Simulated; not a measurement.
# CH4Cl2Ge: what the fields show

```yaml
atoms:
  - { symbol: Ge, position_ang: [-0.3939, 0.3389, -1.4269] }
  - { symbol: C, position_ang: [0.8058, -0.1220, 0.2874] }
  - { symbol: H, position_ang: [-0.5952, -0.7551, 0.2334] }
  - { symbol: Cl, position_ang: [-1.8873, -1.3235, -0.1711] }
  - { symbol: Cl, position_ang: [-1.2698, 2.1559, -0.5362] }
  - { symbol: H, position_ang: [1.4387, -0.9932, 0.1133] }
  - { symbol: H, position_ang: [1.4071, 0.7852, 0.1601] }
  - { symbol: H, position_ang: [0.4947, -0.0861, 1.3400] }
```

A transition-state structure; geometry: PBE0-D4/def2-TZVP.

The calculation used an electronic-structure code, RKS PBE0-D4/def2-TZVPP.

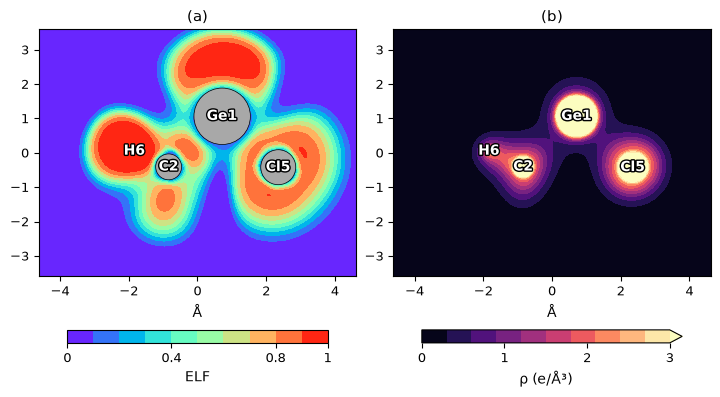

Figure 1. (a) electron localisation function; (b) electron density on the plane of atoms C2, Ge1 and Cl5. Grey discs cover the atomic cores in the ELF map.

Question: What does the map show?

Answer: The plane passes through Ge, C, Cl and H nuclei. C–Ge (2.14 Å): the density is about 0.61 e/Å³ at the midpoint; the ELF peaks at about 0.90 in the valence shell of C, 0.8 Å from its nucleus, and is about 0.65 at the midpoint. Ge–Cl (2.20 Å): ρ at the midpoint is about 0.71 e/Å³; the ELF peaks at about 0.85 in the valence shell of Cl, 0.8 Å from its nucleus, and is about 0.65 at the midpoint. C–H (1.09 Å): the density is about 2 e/Å³ at the midpoint; the ELF climbs to about 1 towards the hydrogen, as it does in any bond to H; an ordinary covalent bond to hydrogen. The ELF also peaks beside Cl5, away from the bonds: lone-pair regions.

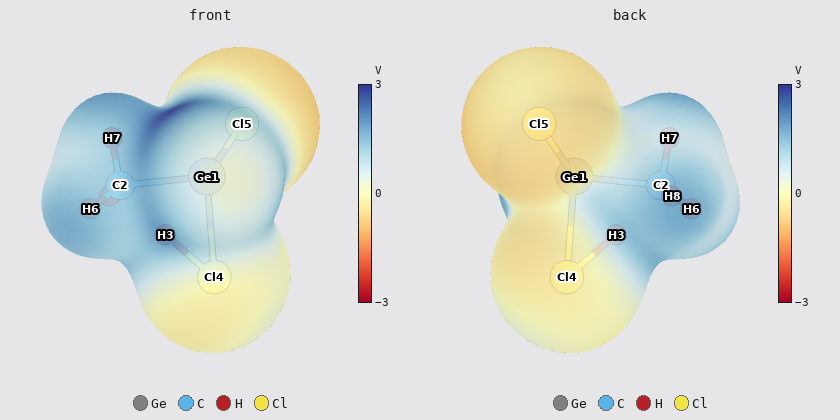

Figure 2. The molecular electrostatic potential painted on the density surface at 0.004 e/bohr³, seen from the front and from behind; red is negative and blue positive.

Question: Where is the surface potential most negative and most positive?

Answer: The most negative region (about −0.7 V) lies over Cl5, the most positive (about +2.7 V) over Ge1.

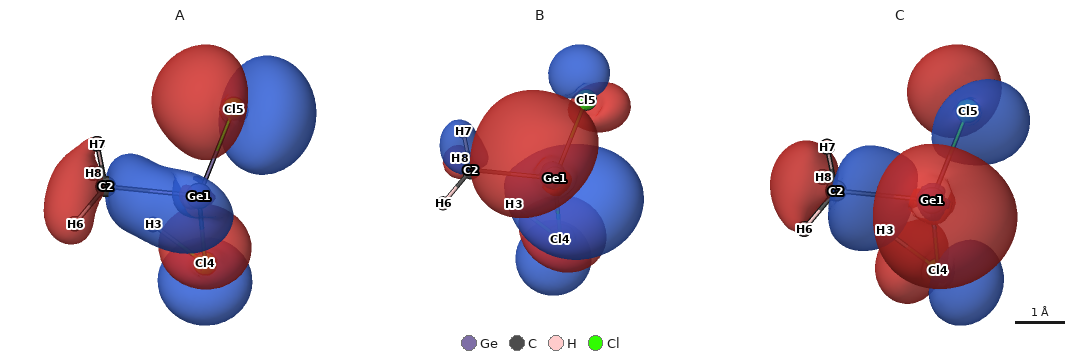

Figure 3. Three frontier orbitals at ±0.08 Å⁻³ᐟ² (blue and red are the two phases), in no order.

Question: Order the three orbitals by energy and name them.

Answer: A is the HOMO−1 (−8.77 eV). By Hirshfeld shares it lies mainly on Cl5 (about 60 %), Cl4 (about 20 %), Ge1 (about 10 %) and C2 (about 10 %). C is the HOMO (−7.39 eV). Its weight (Hirshfeld) is mainly on Ge1 (about 45 %), Cl5 (about 20 %), C2 (about 15 %) and Cl4 (about 10 %). B is the LUMO (−1.70 eV). Its weight (Hirshfeld) is mainly on Ge1 (about 70 %), Cl4 (about 15 %) and Cl5 (about 10 %).

Question: What is the HOMO–LUMO gap?

Answer: 5.69 eV between the orbital energies.

Time and hardware: a run of the PBE0-D4/def2-TZVPP calculation behind this (8 atoms in its input) took 3.3 s on 4 threads of Arm Neoverse V1. The command was `dft run in.yaml --threads 4 --pin off --events-out ev --progress --plain --max-ram 9574MiB`. The host was shared, and the program was a development build.
